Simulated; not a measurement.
**CHClFGeN (charge +1): geometry relaxation**

CHClFGeN, charge +1, multiplicity 2, computed with HF/STO-3G, UHF.

The geometry was optimised with HF/STO-3G. Figures and captions count atoms from 1; the log counts them from 0 in places.

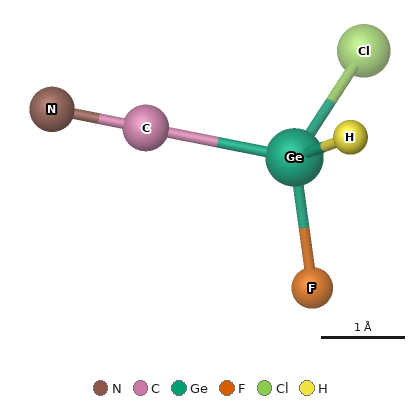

Figure 1. The structure as given in the input (ball-and-stick view, seen at a tilt). Sticks mark near contacts. Bond lengths as drawn: Cl–Ge 2.15 Å, C–Ge 1.83 Å, C–N 1.16 Å, F–Ge 1.68 Å and Ge–H 1.44 Å.

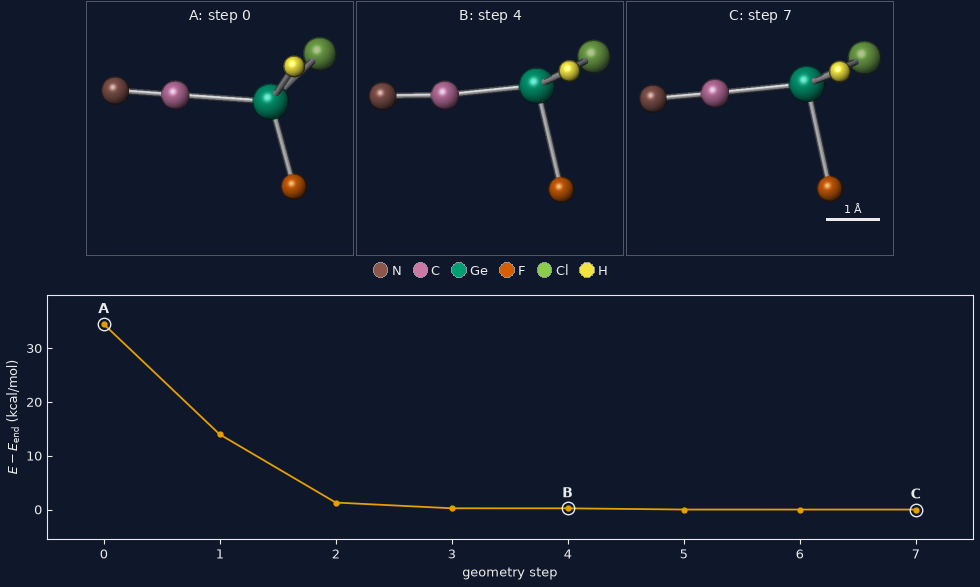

Figure 2. Frames of the relaxation (ball-and-stick view, seen at a tilt) above the curves, on which the letters mark them (the first geometry is step 0 here and step 1 in the log).

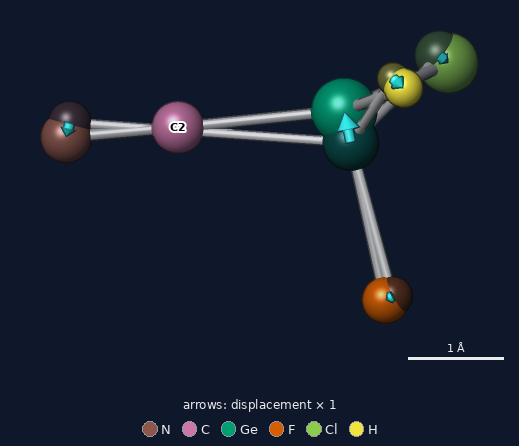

Figure 3. Start (faint) and end (solid) with the displacements as teal arrows, at true length (ball-and-stick view, seen at a tilt). The two geometries are laid on each other by the best rigid fit. The largest move after the best rigid fit is that of Ge3, 0.34 Å. By element the largest moves are Ge 0.34 Å, H 0.16 Å, N 0.16 Å, Cl 0.12 Å, F 0.09 Å, C 0.03 Å. Distances before and after: Ge3–F4 1.676 → 2.041 Å, C2–Ge3 1.830 → 1.769 Å, Ge3–Cl5 2.147 → 2.098 Å, N1–C2 1.156 → 1.191 Å. Among the angles that change: F4–Ge3–H6 111.9° → 94.2°, C2–Ge3–F4 109.1° → 96.5°, C2–Ge3–H6 112.0° → 122.9°. Over 7 geometry steps the energy falls by 34.5 kcal/mol. The largest force component goes from 8.8 to 0.0027 eV/Å. (Atoms are counted from 1 in the order of the input.)

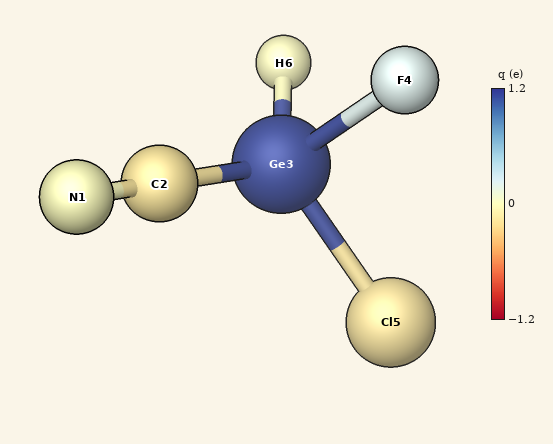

Figure 4. Mulliken charges, as the colour of each atom (ball-and-stick view, seen at a tilt; atoms are numbered from 1 in the order of the input; Mulliken charges depend strongly on the basis). By element: N 0.00, C −0.17, Ge +1.13, F +0.21, Cl −0.17 and H 0.00 e.

The input that produced these results follows, with the program's output.

### The input
```yaml
crystal:
  periodic: [false, false, false]
  atoms:
    - {symbol: N, position_ang: [-1.031950, -2.259803, 0.041013]}
    - {symbol: C, position_ang: [-0.529206, -1.219510, 0.063903]}
    - {symbol: Ge, position_ang: [0.265187, 0.428367, 0.122281]}
    - {symbol: F, position_ang: [1.885398, 0.269539, -0.273963]}
    - {symbol: Cl, position_ang: [-0.631365, 1.646780, -1.400587]}
    - {symbol: H, position_ang: [0.083835, 1.070525, 1.401152]}
basis:
  gaussian:
    orbitals: STO-3G
total_charge: 1
magnetization:
  spin_polarized: true
  initial_magnetization: 1
hamiltonian:
  xc: hf
relax: {}
```

Launch command:
```bash
dft run run.yaml --threads 1 --pin off --max-ram 3480MiB --events-out events.jsonl --progress --plain --runs-dir runs
```

### Output
```
The last accepted step is kept in runs//last_step.txt (removed where the run ends without a failure and the disk answers)
Functional definition: HF
  name "HF"
  exchange = exact_x
  correlation = 0
546 factors; integrals over basis functions are off by at most 1.2e-5 eV
mean field evaluation 1: about -73349.1666 eV, gradient 2.7e1 eV
mean field evaluation 2: about -73349.1899 eV, gradient 2.7e1 eV
mean field evaluation 4: about -73355.3116 eV, gradient 3.8e0 eV
mean field evaluation 8: about -73355.6667 eV, gradient 1.0e0 eV
mean field evaluation 16: about -73356.8219 eV, gradient 3.9e-2 eV
mean field evaluation 32: about -73356.8331 eV, gradient 7.4e-6 eV
mean field evaluation 64: about -73356.7737 eV, gradient 1.6e-1 eV
mean field evaluation 96: about -73356.8213 eV, gradient 2.6e-2 eV
mean field evaluation 128: about -73356.3313 eV, gradient 1.4e0 eV
mean field evaluation 160: about -73357.0086 eV, gradient 8.3e-1 eV
mean field evaluation 192: about -73357.0789 eV, gradient 2.3e-2 eV
mean field evaluation 224: about -73354.9577 eV, gradient 1.8e0 eV
mean field evaluation 256: about -73355.8373 eV, gradient 4.2e-1 eV
mean field evaluation 288: about -73355.3993 eV, gradient 7.4e0 eV
mean field evaluation 320: about -73357.0214 eV, gradient 3.8e-2 eV
mean field evaluation 352: about -73357.0651 eV, gradient 5.1e-2 eV
mean field evaluation 384: about -73353.1977 eV, gradient 1.2e1 eV
mean field evaluation 416: about -73357.0744 eV, gradient 2.8e-1 eV
mean field evaluation 448: about -73355.7960 eV, gradient 2.8e-1 eV
mean field evaluation 480: about -73355.6763 eV, gradient 1.0e-1 eV
mean field -73357.08046415 eV, -2695.8229838425 hartree, gradient 9.8e-6 eV, S^2 0.860399; 5 other end points of the search recorded, 0 dependent functions left out
the calculation of the forces begins
reference -73357.08046415 eV, -2695.8229838425 hartree; 36, 35 occupied and 7, 8 virtual orbitals, 546 factors
relax step   1: F+E_penalty+E_count = -73357.08046415 eV  Δ(F+E_penalty+E_count) = +0.000e0 eV  max|allowed force component| = 8.811e0 eV/Å  Δτ_max = 0.0000 Å  (808 SCF iters, accepted)
these checks for a lower state are left out or cut short: starts, cluster_reference, orbital_swaps, neighbouring_geometries, increment
546 factors; integrals over basis functions are off by at most 1.4e-5 eV
mean field evaluation 512: about -73357.9697 eV, gradient 2.5e-5 eV
mean field -73357.96965690 eV, -2695.8556610733 hartree, gradient 9.0e-6 eV, S^2 1.009424; 1 other end points of the search recorded, 0 dependent functions left out
the calculation of the forces begins
reference -73357.96965690 eV, -2695.8556610733 hartree; 36, 35 occupied and 7, 8 virtual orbitals, 546 factors
relax step   2: F+E_penalty+E_count = -73357.96965690 eV  Δ(F+E_penalty+E_count) = -8.892e-1 eV  max|allowed force component| = 5.012e0 eV/Å  Δτ_max = 0.1926 Å  (154 SCF iters, accepted)
these checks for a lower state are left out or cut short: starts, cluster_reference, orbital_swaps, neighbouring_geometries, increment
546 factors; integrals over basis functions are off by at most 1.4e-5 eV
mean field -73358.51915887 eV, -2695.8758548982 hartree, gradient 4.0e-6 eV, S^2 1.127015; 0 other end points of the search recorded, 0 dependent functions left out
the calculation of the forces begins
reference -73358.51915887 eV, -2695.8758548982 hartree; 36, 35 occupied and 7, 8 virtual orbitals, 546 factors
relax step   3: F+E_penalty+E_count = -73358.51915887 eV  Δ(F+E_penalty+E_count) = -5.495e-1 eV  max|allowed force component| = 7.538e-1 eV/Å  Δτ_max = 0.1242 Å  (75 SCF iters, accepted)
these checks for a lower state are left out or cut short: starts, cluster_reference, orbital_swaps, neighbouring_geometries, increment
546 factors; integrals over basis functions are off by at most 1.5e-5 eV
mean field evaluation 544: about -73358.5347 eV, gradient 1.8e-1 eV
mean field -73358.56543698 eV, -2695.8775555876 hartree, gradient 1.5e-8 eV, S^2 1.156526; 0 other end points of the search recorded, 0 dependent functions left out
the calculation of the forces begins
reference -73358.56543698 eV, -2695.8775555876 hartree; 36, 35 occupied and 7, 8 virtual orbitals, 546 factors
relax step   4: F+E_penalty+E_count = -73358.56543698 eV  Δ(F+E_penalty+E_count) = -4.628e-2 eV  max|allowed force component| = 4.081e-1 eV/Å  Δτ_max = 0.0803 Å  (120 SCF iters, accepted)
these checks for a lower state are left out or cut short: starts, cluster_reference, orbital_swaps, neighbouring_geometries, increment
546 factors; integrals over basis functions are off by at most 1.3e-5 eV
mean field -73358.56573651 eV, -2695.8775665951 hartree, gradient 2.6e-6 eV, S^2 1.108143; 0 other end points of the search recorded, 0 dependent functions left out
the calculation of the forces begins
reference -73358.56573651 eV, -2695.8775665951 hartree; 36, 35 occupied and 7, 8 virtual orbitals, 546 factors
relax step   5: F+E_penalty+E_count = -73358.56573651 eV  Δ(F+E_penalty+E_count) = -2.995e-4 eV  max|allowed force component| = 2.072e-1 eV/Å  Δτ_max = 0.0976 Å  (72 SCF iters, accepted)
these checks for a lower state are left out or cut short: starts, cluster_reference, orbital_swaps, neighbouring_geometries, increment
546 factors; integrals over basis functions are off by at most 1.4e-5 eV
mean field evaluation 576: about -73358.5753 eV, gradient 1.4e-1 eV
mean field -73358.57554742 eV, -2695.8779271391 hartree, gradient 7.9e-6 eV, S^2 1.124310; 0 other end points of the search recorded, 0 dependent functions left out
the calculation of the forces begins
reference -73358.57554742 eV, -2695.8779271391 hartree; 36, 35 occupied and 7, 8 virtual orbitals, 546 factors
relax step   6: F+E_penalty+E_count = -73358.57554742 eV  Δ(F+E_penalty+E_count) = -9.811e-3 eV  max|allowed force component| = 2.150e-2 eV/Å  Δτ_max = 0.0582 Å  (70 SCF iters, accepted)
these checks for a lower state are left out or cut short: starts, cluster_reference, orbital_swaps, neighbouring_geometries, increment
546 factors; integrals over basis functions are off by at most 1.4e-5 eV
mean field -73358.57564237 eV, -2695.8779306286 hartree, gradient 5.1e-6 eV, S^2 1.123300; 0 other end points of the search recorded, 0 dependent functions left out
the calculation of the forces begins
reference -73358.57564237 eV, -2695.8779306286 hartree; 36, 35 occupied and 7, 8 virtual orbitals, 546 factors
relax step   7: F+E_penalty+E_count = -73358.57564237 eV  Δ(F+E_penalty+E_count) = -9.495e-5 eV  max|allowed force component| = 1.733e-2 eV/Å  Δτ_max = 0.0070 Å  (67 SCF iters, accepted)
these checks for a lower state are left out or cut short: starts, cluster_reference, orbital_swaps, neighbouring_geometries, increment
546 factors; integrals over basis functions are off by at most 1.3e-5 eV
mean field evaluation 608: about -73358.5757 eV, gradient 8.8e-6 eV
mean field -73358.57567935 eV, -2695.8779319876 hartree, gradient 1.7e-8 eV, S^2 1.122721; 0 other end points of the search recorded, 0 dependent functions left out
the calculation of the forces begins
reference -73358.57567935 eV, -2695.8779319876 hartree; 36, 35 occupied and 7, 8 virtual orbitals, 546 factors
relax step   8: F+E_penalty+E_count = -73358.57567935 eV  Δ(F+E_penalty+E_count) = -3.698e-5 eV  max|allowed force component| = 2.715e-3 eV/Å  Δτ_max = 0.0034 Å  (110 SCF iters, accepted)
546 factors; integrals over basis functions are off by at most 1.3e-5 eV
mean field evaluation 640: about -73358.4879 eV, gradient 2.6e-1 eV
mean field evaluation 672: about -73358.5636 eV, gradient 7.4e-2 eV
mean field evaluation 704: about -73358.5756 eV, gradient 1.4e-2 eV
mean field evaluation 736: about -73347.2025 eV, gradient 2.5e1 eV
mean field evaluation 768: about -73354.0857 eV, gradient 5.6e0 eV
mean field evaluation 800: about -73354.0357 eV, gradient 6.8e0 eV
mean field evaluation 832: about -73358.4727 eV, gradient 1.2e-2 eV
mean field -73358.57567935 eV, -2695.8779319876 hartree, gradient 2.1e-8 eV, S^2 1.122721; 4 other end points of the search recorded, 0 dependent functions left out
the calculation of the forces begins
reference -73358.57567935 eV, -2695.8779319876 hartree; 36, 35 occupied and 7, 8 virtual orbitals, 546 factors
Total energy: -73358.57567935 eV, -2695.8779319876 hartree
Atom 0 at    -0.907257    -2.352205     0.005715 Å, force    -0.001531    -0.001747    -0.000327 eV/Å
Atom 1 at    -0.561987    -1.214218     0.074220 Å, force     0.002162     0.001261    -0.000518 eV/Å
Atom 2 at    -0.069604     0.480922     0.183228 Å, force    -0.000369     0.001887     0.002715 eV/Å
Atom 3 at     1.891196     0.182027    -0.297754 Å, force    -0.000870     0.000277    -0.000137 eV/Å
Atom 4 at    -0.539096     1.704489    -1.455248 Å, force     0.000463    -0.000927    -0.000175 eV/Å
Atom 5 at     0.228646     1.134883     1.443638 Å, force     0.000146    -0.000750    -0.001558 eV/Å
Dipole moment:     0.586532     0.150028     0.600707 e Å
```

### Trajectory as extended XYZ (Å, eV, eV/Å), 8 frames, from step=1 to step=8
```
6
Properties=species:S:1:pos:R:3:forces:R:3 step=1 energy=-73357.08046
N    -1.0319   -2.2598    0.0410   -0.9824  -1.7168  -0.0315
C    -0.5292   -1.2195    0.0639    2.0393   1.9913  -0.0554
Ge    0.2652    0.4284    0.1223   -8.8107   0.2456   0.8894
F     1.8854    0.2695   -0.2740    6.0904  -0.5921  -1.3843
Cl   -0.6314    1.6468   -1.4006    0.7193  -0.1718   0.1076
H     0.0838    1.0705    1.4012    0.9441   0.2438   0.4741
6
Properties=species:S:1:pos:R:3:forces:R:3 step=2 energy=-73357.96966
N    -0.9678   -2.3490    0.0538   -0.2424  -0.6179   0.0031
C    -0.5363   -1.2554    0.0815    0.6750   1.3451  -0.1553
Ge    0.0763    0.4600    0.1421   -5.0118   0.3808   1.1536
F     1.7758    0.2844   -0.3200    4.1019  -0.4918  -0.9475
Cl   -0.4974    1.7249   -1.4979    0.2333  -0.4829   0.6433
H     0.1914    1.0710    1.4944    0.2440  -0.1333  -0.6971
6
Properties=species:S:1:pos:R:3:forces:R:3 step=3 energy=-73358.51916
N    -0.9353   -2.3765    0.0198    0.0383   0.0271  -0.0075
C    -0.5552   -1.2482    0.0673    0.1343   0.5946   0.0142
Ge   -0.0444    0.4764    0.1664   -0.7538   0.0492   0.6725
F     1.8525    0.2250   -0.2979    0.7400  -0.1439  -0.1669
Cl   -0.5181    1.7192   -1.4719    0.0131  -0.1671   0.1892
H     0.2423    1.1398    1.4701   -0.1719  -0.3598  -0.7015
6
Properties=species:S:1:pos:R:3:forces:R:3 step=4 energy=-73358.56544
N    -0.8590   -2.3552    0.0067   -0.0048   0.2083   0.0443
C    -0.5770   -1.1963    0.0911   -0.1074  -0.4081  -0.1269
Ge   -0.0997    0.4935    0.1879    0.2741   0.0456  -0.1565
F     1.8699    0.1514   -0.3156   -0.1213   0.0437   0.0577
Cl   -0.5163    1.7220   -1.4639   -0.0429  -0.0366   0.0719
H     0.2241    1.1204    1.4476    0.0023   0.1471   0.1094
6
Properties=species:S:1:pos:R:3:forces:R:3 step=5 energy=-73358.56574
N    -0.9528   -2.3411    0.0295    0.0180  -0.1612  -0.0778
C    -0.5350   -1.2281    0.0452    0.0159   0.1996   0.1540
Ge   -0.0407    0.4681    0.1716   -0.2072   0.0232  -0.0053
F     1.9192    0.2021   -0.2872    0.0429   0.0011  -0.0292
Cl   -0.5613    1.7025   -1.4428    0.0629   0.0016  -0.0423
H     0.2125    1.1323    1.4374    0.0675  -0.0643   0.0006
6
Properties=species:S:1:pos:R:3:forces:R:3 step=6 energy=-73358.57555
N    -0.9006   -2.3529    0.0066   -0.0002   0.0147  -0.0030
C    -0.5610   -1.2129    0.0730   -0.0083  -0.0033   0.0085
Ge   -0.0713    0.4838    0.1834   -0.0043  -0.0215   0.0045
F     1.8865    0.1728   -0.2988    0.0132   0.0110  -0.0007
Cl   -0.5386    1.7081   -1.4547   -0.0011   0.0018  -0.0037
H     0.2268    1.1370    1.4444    0.0006  -0.0026  -0.0056
6
Properties=species:S:1:pos:R:3:forces:R:3 step=7 energy=-73358.57564
N    -0.9063   -2.3520    0.0065    0.0037   0.0016  -0.0019
C    -0.5597   -1.2142    0.0737   -0.0161  -0.0100   0.0016
Ge   -0.0701    0.4812    0.1832    0.0045   0.0173  -0.0034
F     1.8895    0.1791   -0.2983    0.0070   0.0047  -0.0006
Cl   -0.5390    1.7062   -1.4550    0.0016  -0.0099   0.0084
H     0.2275    1.1356    1.4438   -0.0006  -0.0036  -0.0042
6
Properties=species:S:1:pos:R:3:forces:R:3 step=8 energy=-73358.57568
N    -0.9073   -2.3522    0.0057   -0.0015  -0.0017  -0.0003
C    -0.5620   -1.2142    0.0742    0.0022   0.0013  -0.0005
Ge   -0.0696    0.4809    0.1832   -0.0004   0.0019   0.0027
F     1.8912    0.1820   -0.2978   -0.0009   0.0003  -0.0001
Cl   -0.5391    1.7045   -1.4552    0.0005  -0.0009  -0.0002
H     0.2286    1.1349    1.4436    0.0001  -0.0008  -0.0016
```

### Summary

| quantity | value |
| --- | --- |
| outcome | converged |
| total energy | −2695.877932 hartree |
| basis functions | 43 |
| largest force | 0.003 eV/Å |
| ⟨S²⟩ | 1.123 |
| SCF solution under orbital rotations | stable |
| hardware | 1 thread of Arm Neoverse V2, 24 GiB of memory available, shared host |
| wall time | 29 s |
| peak memory | 0.16 GiB |

### Remarks

⟨S²⟩ is 1.12 against 0.75 for a pure state: the solution is spin-contaminated.
